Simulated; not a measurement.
**Geometry relaxation of H₁₅NO₆ (part 3 of 3)**

H₁₅NO₆ (disordered cell, 22 atoms in the cell); DFT PBE-D3(BJ), scalar-relativistic, plane waves, PAW, no spin polarisation; cutoff 420 eV, 1×1×1 k-mesh, Fermi–Dirac smearing of 0.05 eV. It belongs to a series of runs on one base structure; here: start relaxed.

Geometry of the input (Å; fractional positions):
```
6.0277  0.0000  0.0000
0.0000  6.0277  0.0000
0.0000  0.0000  6.0277
O  0.0931  0.9277  0.3901
H  0.1021  1.0537  0.2909
H  0.0993  0.8005  0.2921
O  0.1590  0.4199  0.7976
H  0.1722  0.5321  0.6833
H  0.1490  0.2820  0.7157
O  0.3746  0.8638  0.6948
H  0.4977  0.9143  0.7848
H  0.3951  0.9397  0.5547
O  0.6078  0.4597  0.5124
H  0.7022  0.5822  0.4686
H  0.4687  0.4891  0.4374
O  0.7322  0.2277  0.0127
H  0.6440  0.2049  0.1450
H  0.8669  0.2964  0.0671
O  0.8207  0.7769  0.0817
H  0.8266  0.9027  -0.0182
H  0.8181  0.6496  -0.0163
N  0.7391  0.0180  0.4702
H  0.7027  0.1828  0.4690
H  0.8525  -0.0046  0.5930
H  0.8191  -0.0139  0.3252
```

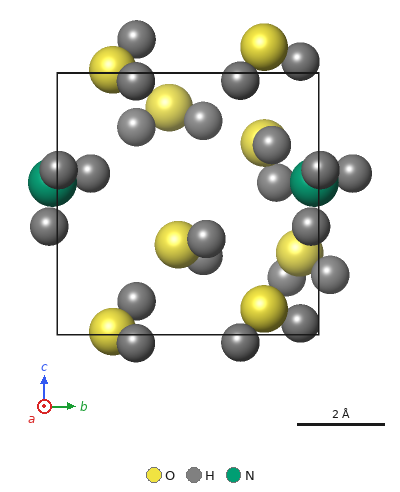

**Figure 1.** The geometry at step 12 of the log (spheres-only view of the cell of the calculation, along the a axis).

### Trajectory as extended XYZ, continued
```
22
Lattice="6.0277 0.0000 0.0000 0.0000 6.0277 0.0000 0.0000 0.0000 6.0277" Properties=species:S:1:pos:R:3:forces:R:3 step=8 energy=-4030.88074
O     1.2915    5.7025    1.7972    0.0305   0.1724  -0.1344
H     1.4181    6.5180    1.2798    0.0953  -0.2704   0.1551
H     0.6011    5.1989    1.2861   -0.0234   0.1155  -0.0302
O     0.6543    2.5585    4.9832   -0.0796  -0.1378   0.0597
H     1.2225    3.3458    4.7858    0.0881   0.1922  -0.0232
H     1.1467    1.8029    4.6224   -0.0076   0.0148   0.0294
O     1.9197    4.9429    4.3924    0.3950   0.1191  -0.3562
H     2.8746    5.1456    4.5581   -0.3926  -0.1075  -0.2387
H     1.8223    5.2291    3.4418   -0.1106  -0.1284   0.4476
O     3.3475    2.7128    2.3862   -0.3226   0.4508  -0.0289
H     3.9244    3.4770    2.5986   -0.0631  -0.2239  -0.0761
H     2.4921    3.1612    2.2205    0.3012  -0.1837   0.0368
O     4.2538    1.2773    0.1316    0.2754   0.2694   0.1268
H     3.9318    1.7653    0.9325    0.0763  -0.0888  -0.2180
H     5.0371    1.8033   -0.1581   -0.3313  -0.2286   0.0067
O     5.2051    4.6347    0.5042    0.0806   0.0127  -0.1140
H     4.8200    5.4859    0.1792   -0.0422  -0.0020   0.0935
H     5.3998    4.0992   -0.2850    0.0239   0.0707   0.0983
N     4.5226   -0.0932    3.4060    0.2473   0.1249   0.0896
H     4.0857    0.8366    3.3727    0.0559  -0.2124   0.0940
H     5.4211    0.0443    3.8796   -0.2141   0.0119  -0.1193
H     4.7865   -0.2998    2.4401   -0.0835   0.0290   0.1025
22
Lattice="6.0277 0.0000 0.0000 0.0000 6.0277 0.0000 0.0000 0.0000 6.0277" Properties=species:S:1:pos:R:3:forces:R:3 step=9 energy=-4030.98791
O     1.3496    5.6447    1.8144   -0.0059   0.2141  -0.1961
H     1.5999    6.4399    1.3090    0.0020  -0.3195   0.1752
H     0.6020    5.2304    1.2950    0.0586   0.1243   0.0085
O     0.6834    2.5643    5.0782   -0.0478  -0.0771   0.0428
H     1.2313    3.3556    4.8190    0.0518   0.1041  -0.0043
H     1.1653    1.8061    4.7098   -0.0010   0.0133   0.0163
O     1.9301    4.8771    4.3705    0.2372   0.0663  -0.1947
H     2.8915    5.0894    4.4645   -0.2195  -0.0816  -0.1522
H     1.7657    5.1624    3.4322   -0.0822  -0.0723   0.2680
O     3.2868    2.7279    2.2891   -0.1471   0.3005  -0.0239
H     3.9136    3.4553    2.4800   -0.0685  -0.1694  -0.0698
H     2.4626    3.2234    2.1129    0.1772  -0.1073  -0.0006
O     4.2527    1.2761    0.0928    0.1375   0.1640   0.1439
H     3.9106    1.7851    0.8712    0.0328  -0.0613  -0.1440
H     5.0412    1.7908   -0.1914   -0.1656  -0.1130  -0.0250
O     5.2232    4.6851    0.5563    0.0370  -0.0074  -0.0686
H     4.8065    5.5195    0.2224   -0.0193   0.0330   0.0475
H     5.4241    4.1383   -0.2225    0.0210   0.0333   0.0628
N     4.4893   -0.0779    3.4448    0.1959   0.0621   0.0025
H     4.0347    0.8407    3.4608    0.0135  -0.0977   0.0819
H     5.4021    0.0634    3.8840   -0.1325   0.0083  -0.0584
H     4.7120   -0.2489    2.4621   -0.0751  -0.0168   0.0883
22
Lattice="6.0277 0.0000 0.0000 0.0000 6.0277 0.0000 0.0000 0.0000 6.0277" Properties=species:S:1:pos:R:3:forces:R:3 step=10 energy=-4031.03563
O     1.3240    5.6469    1.8676    0.4931   0.8637  -0.8027
H     1.7726    6.3479    1.3188   -0.5560  -0.9205   0.7038
H     0.5756    5.2946    1.2987    0.1216   0.0719   0.0854
O     0.6896    2.5696    5.1376    0.0389   0.0144   0.0024
H     1.2361    3.3662    4.8676   -0.0208  -0.0355  -0.0376
H     1.1661    1.8162    4.7505   -0.0277   0.0547   0.0387
O     1.9444    4.8313    4.3736    0.2909   0.1111  -0.2364
H     2.9248    4.9991    4.3430   -0.2987  -0.0186   0.0039
H     1.6734    5.1398    3.4659    0.0643  -0.1526   0.2707
O     3.2403    2.7521    2.2235   -0.0026   0.2923  -0.0569
H     3.9219    3.4357    2.3880   -0.1054  -0.1822  -0.0524
H     2.4616    3.3007    2.0019    0.0997  -0.0981   0.0174
O     4.2581    1.2726    0.0949    0.0327   0.1440   0.0368
H     3.9013    1.8131    0.8434   -0.0111  -0.0466  -0.0556
H     5.0155    1.8030   -0.2368   -0.0448  -0.1066   0.0276
O     5.2298    4.7228    0.5781    0.0120  -0.0161  -0.0291
H     4.7959    5.5479    0.2395    0.0109   0.0469   0.0036
H     5.4537    4.1770   -0.1945   -0.0077   0.0158   0.0428
N     4.5013   -0.1001    3.4925    0.0539   0.0613  -0.1261
H     4.0066    0.7964    3.5489    0.0544  -0.1046   0.0840
H     5.4390    0.0810    3.8592   -0.1752  -0.0142  -0.0691
H     4.6468   -0.2649    2.4929   -0.0223   0.0195   0.1486
22
Lattice="6.0277 0.0000 0.0000 0.0000 6.0277 0.0000 0.0000 0.0000 6.0277" Properties=species:S:1:pos:R:3:forces:R:3 step=11 energy=-4031.10286
O     1.3979    5.5848    1.8874    0.0215   0.1125  -0.1781
H     1.8370    6.2880    1.3802   -0.0633  -0.1268   0.1258
H     0.6221    5.2885    1.3273    0.0184   0.0124   0.0481
O     0.6848    2.5826    5.2296    0.0932  -0.0847  -0.0383
H     1.2379    3.3638    4.9244    0.0236   0.0514  -0.0066
H     1.0968    1.8259    4.7800   -0.0354   0.0343   0.0379
O     1.9607    4.7735    4.4155    0.0328   0.0032  -0.0405
H     2.9333    4.9458    4.3690   -0.0045  -0.0046  -0.0022
H     1.6855    5.0462    3.5055    0.0065  -0.0426   0.0807
O     3.1896    2.7941    2.0752    0.0026   0.0692  -0.0571
H     3.9116    3.4372    2.2057   -0.0223  -0.0168  -0.0127
H     2.4466    3.3715    1.8155    0.0166   0.0083  -0.0035
O     4.3211    1.2842    0.0733   -0.0206   0.0530   0.0272
H     3.8785    1.8299    0.7719    0.0223  -0.0260  -0.0416
H     5.1050    1.8147   -0.1928   -0.0600  -0.0283   0.0166
O     5.2639    4.7664    0.5957    0.0176  -0.0272   0.0351
H     4.8459    5.6036    0.2619    0.0000   0.0510  -0.0080
H     5.4835    4.2198   -0.1773   -0.0300   0.0049   0.0109
N     4.4387   -0.1064    3.5090   -0.1093   0.1729  -0.0057
H     3.9578    0.7790    3.7132    0.1541  -0.2034   0.0321
H     5.4087    0.0359    3.7923   -0.0546   0.0007  -0.0320
H     4.4715   -0.1801    2.4924   -0.0090  -0.0141   0.0128
22
Lattice="6.0277 0.0000 0.0000 0.0000 6.0277 0.0000 0.0000 0.0000 6.0277" Properties=species:S:1:pos:R:3:forces:R:3 step=12 energy=-4031.10287
O     1.3979    5.5848    1.8874    0.0215   0.1137  -0.1804
H     1.8370    6.2880    1.3802   -0.0640  -0.1281   0.1271
H     0.6221    5.2885    1.3273    0.0189   0.0125   0.0488
O     0.6848    2.5826    5.2296    0.0932  -0.0850  -0.0381
H     1.2379    3.3638    4.9244    0.0239   0.0519  -0.0069
H     1.0968    1.8259    4.7800   -0.0357   0.0345   0.0378
O     1.9607    4.7735    4.4155    0.0310   0.0024  -0.0387
H     2.9333    4.9458    4.3690   -0.0025  -0.0044  -0.0026
H     1.6855    5.0462    3.5055    0.0063  -0.0426   0.0799
O     3.1896    2.7941    2.0752    0.0028   0.0685  -0.0573
H     3.9116    3.4372    2.2057   -0.0219  -0.0166  -0.0128
H     2.4466    3.3715    1.8155    0.0160   0.0088  -0.0041
O     4.3211    1.2842    0.0733   -0.0211   0.0519   0.0267
H     3.8785    1.8299    0.7719    0.0220  -0.0254  -0.0410
H     5.1050    1.8147   -0.1928   -0.0592  -0.0279   0.0165
O     5.2639    4.7664    0.5957    0.0181  -0.0276   0.0366
H     4.8459    5.6036    0.2619   -0.0003   0.0519  -0.0085
H     5.4835    4.2198   -0.1773   -0.0298   0.0046   0.0100
N     4.4387   -0.1064    3.5090   -0.1100   0.1718  -0.0049
H     3.9578    0.7790    3.7132    0.1533  -0.2019   0.0325
H     5.4087    0.0359    3.7923   -0.0534   0.0009  -0.0317
H     4.4715   -0.1801    2.4924   -0.0090  -0.0141   0.0113
22
Lattice="6.0277 0.0000 0.0000 0.0000 6.0277 0.0000 0.0000 0.0000 6.0277" Properties=species:S:1:pos:R:3:forces:R:3 step=13 energy=-4031.12720
O     1.4128    5.5363    1.9192   -0.1442  -0.1045  -0.0530
H     1.8281    6.2737    1.4531    0.0448   0.1109  -0.0247
H     0.6121    5.2835    1.3718    0.0384  -0.0036   0.0486
O     0.7307    2.5665    5.2927    0.1193  -0.1917  -0.1312
H     1.2846    3.3453    4.9727   -0.0154   0.0421   0.0226
H     1.0939    1.8158    4.7876   -0.0927   0.1419   0.1275
O     2.0032    4.7234    4.4513   -0.0537  -0.0249   0.0281
H     2.9740    4.8868    4.3623    0.0605   0.0139  -0.0257
H     1.6961    4.9798    3.5497    0.0217  -0.0242   0.0314
O     3.1513    2.8840    1.9447    0.0430   0.0144  -0.0614
H     3.9043    3.4896    2.0854   -0.0677   0.0061  -0.0179
H     2.4420    3.4965    1.6658    0.0408   0.0029   0.0217
O     4.3350    1.3038    0.0494   -0.0061   0.0376   0.0125
H     3.8519    1.8698    0.7082    0.0310  -0.0191  -0.0617
H     5.1348    1.8242   -0.1920   -0.0586  -0.0160   0.0388
O     5.2442    4.7999    0.6403    0.0468  -0.0323  -0.0264
H     4.8554    5.6476    0.2898   -0.0123  -0.0076   0.0033
H     5.4449    4.2284   -0.1207   -0.0002   0.0577   0.0036
N     4.4198   -0.1465    3.5003   -0.0599   0.6097  -0.3186
H     4.0127    0.7349    3.8805    0.3851  -0.6424  -0.2354
H     5.4339   -0.0890    3.6743   -0.4267   0.0286  -0.1630
H     4.3126   -0.1053    2.4685    0.1063   0.0002   0.7810
22
Lattice="6.0277 0.0000 0.0000 0.0000 6.0277 0.0000 0.0000 0.0000 6.0277" Properties=species:S:1:pos:R:3:forces:R:3 step=14 energy=-4031.15491
O     1.4010    5.5322    1.9436   -0.0311   0.0683  -0.0991
H     1.7738    6.3293    1.5346   -0.0533  -0.0456   0.0451
H     0.6071    5.2830    1.3852   -0.0122   0.0028   0.0055
O     0.7518    2.5468    5.3344    0.0928  -0.1511  -0.0960
H     1.3027    3.3244    5.0049    0.0009   0.0221   0.0146
H     1.1109    1.7939    4.8323   -0.0627   0.0940   0.0870
O     2.0257    4.6901    4.4678   -0.0600  -0.0191  -0.0148
H     2.9966    4.8454    4.3584    0.0565   0.0061  -0.0155
H     1.7042    4.9397    3.5691    0.0224  -0.0198   0.0657
O     3.1324    2.9321    1.8671    0.0009   0.0007  -0.0642
H     3.8854    3.5385    2.0032   -0.0189   0.0057  -0.0209
H     2.4232    3.5451    1.5882    0.0471  -0.0247   0.0243
O     4.3350    1.3049    0.0352   -0.0097   0.0228   0.0279
H     3.8290    1.8858    0.6644    0.0364  -0.0045  -0.0581
H     5.1492    1.8146   -0.1790   -0.0412   0.0300   0.0334
O     5.2559    4.8048    0.6250    0.0485  -0.0140   0.0017
H     4.8503    5.6551    0.2999    0.0176  -0.0264  -0.0025
H     5.4811    4.2675   -0.1543   -0.0381   0.0575   0.0169
N     4.4239   -0.1727    3.5080    0.0523   0.6971  -0.4014
H     4.1167    0.6773    4.0350    0.3245  -0.6764  -0.4023
H     5.4605   -0.1684    3.5234   -0.6509   0.0678  -0.0934
H     4.1622   -0.0208    2.5084    0.2783  -0.0932   0.9463
22
Lattice="6.0277 0.0000 0.0000 0.0000 6.0277 0.0000 0.0000 0.0000 6.0277" Properties=species:S:1:pos:R:3:forces:R:3 step=15 energy=-4031.20543
O     1.3417    5.5933    1.9795   -0.0387  -0.0140  -0.0202
H     1.6898    6.4061    1.5839   -0.0099   0.0277   0.0020
H     0.5637    5.3190    1.4081    0.0706   0.0167   0.0672
O     0.8069    2.4847    5.3627    0.0138  -0.0151   0.0099
H     1.3474    3.2628    5.0185   -0.0162   0.0111  -0.0119
H     1.1643    1.7270    4.8730    0.0053  -0.0121   0.0044
O     2.0567    4.6308    4.4653   -0.1005  -0.0034  -0.0139
H     3.0255    4.7989    4.3325    0.0571   0.0249  -0.0140
H     1.7043    4.9207    3.5918    0.0100  -0.0377   0.0435
O     3.1638    2.9605    1.7731   -0.0207   0.1431  -0.0472
H     3.8978    3.6090    1.8165   -0.0597  -0.0598  -0.0455
H     2.4010    3.5281    1.5426    0.1013  -0.0857   0.0181
O     4.3466    1.3066   -0.0233    0.0367   0.0224   0.1034
H     3.8263    1.9002    0.5803   -0.0320  -0.0132   0.0297
H     5.1713    1.8095   -0.2097    0.0341   0.0241  -0.0130
O     5.2461    4.8097    0.6445   -0.0161  -0.0115   0.0273
H     4.8460    5.6634    0.3224   -0.0392   0.0357  -0.0173
H     5.4877    4.2957   -0.1437   -0.0088   0.0046  -0.0418
N     4.4065   -0.1739    3.5652    0.1287   0.1742  -0.1362
H     4.1516    0.6351    4.1517    0.0587  -0.2014  -0.1493
H     5.4307   -0.1712    3.5116   -0.1658  -0.0155  -0.0169
H     4.1026    0.0331    2.6085   -0.0084  -0.0154   0.2224
22
Lattice="6.0277 0.0000 0.0000 0.0000 6.0277 0.0000 0.0000 0.0000 6.0277" Properties=species:S:1:pos:R:3:forces:R:3 step=16 energy=-4031.20544
O     1.3417    5.5933    1.9795   -0.0389  -0.0132  -0.0208
H     1.6898    6.4061    1.5839   -0.0104   0.0274   0.0025
H     0.5637    5.3190    1.4081    0.0704   0.0166   0.0672
O     0.8069    2.4847    5.3627    0.0136  -0.0150   0.0105
H     1.3474    3.2628    5.0185   -0.0158   0.0117  -0.0122
H     1.1643    1.7270    4.8730    0.0056  -0.0128   0.0042
O     2.0567    4.6308    4.4653   -0.1019  -0.0042  -0.0120
H     3.0255    4.7989    4.3325    0.0588   0.0250  -0.0143
H     1.7043    4.9207    3.5918    0.0095  -0.0374   0.0423
O     3.1638    2.9605    1.7731   -0.0206   0.1432  -0.0474
H     3.8978    3.6090    1.8165   -0.0595  -0.0596  -0.0458
H     2.4010    3.5281    1.5426    0.1011  -0.0856   0.0181
O     4.3466    1.3066   -0.0233    0.0363   0.0225   0.1034
H     3.8263    1.9002    0.5803   -0.0319  -0.0132   0.0296
H     5.1713    1.8095   -0.2097    0.0342   0.0243  -0.0132
O     5.2461    4.8097    0.6445   -0.0157  -0.0121   0.0295
H     4.8460    5.6634    0.3224   -0.0397   0.0367  -0.0179
H     5.4877    4.2957   -0.1437   -0.0085   0.0040  -0.0433
N     4.4065   -0.1739    3.5652    0.1287   0.1736  -0.1366
H     4.1516    0.6351    4.1517    0.0586  -0.2009  -0.1490
H     5.4307   -0.1712    3.5116   -0.1657  -0.0155  -0.0170
H     4.1026    0.0331    2.6085   -0.0082  -0.0154   0.2223
```

### Results in brief

- outcome: converged
- electrons treated: 56
- free energy: −4031.2054 eV
- Fermi energy: −0.298 eV
- final volume: 219.00 Å³
- largest force (length of the vector) at the end: 0.257 eV/Å
- hardware: 1 thread of Arm Neoverse V1, 24 GiB of memory available, shared host
- wall time: 24 s
- peak memory: 0.33 GiB

### Remarks

The k-point mesh may be coarse for a cell of this size, so the results may not be converged.
